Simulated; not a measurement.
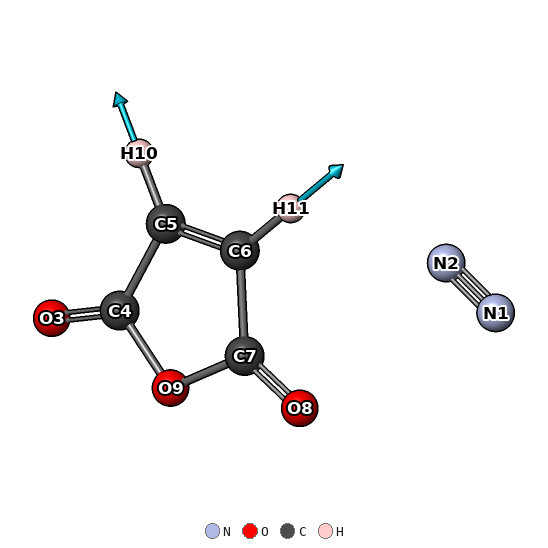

The arrows show one normal mode. Harmonic vibrations computed with RKS PBE0-D4/def2-TZVP at a stationary point of the same level.

Question: Describe the motion.

Answer: Mostly in-phase stretching of 2 C–H bonds.

Question: Estimate its harmonic wavenumber.

Answer: 3279 cm⁻¹; it is mode 27 of 27 counted from the lowest.

Cost: the PBE0-D4/def2-TZVP vibrational analysis behind this took 83 s of wall time on one NVIDIA H100 GPU, with 3 threads (processor not recorded). Shared GPU; development build.
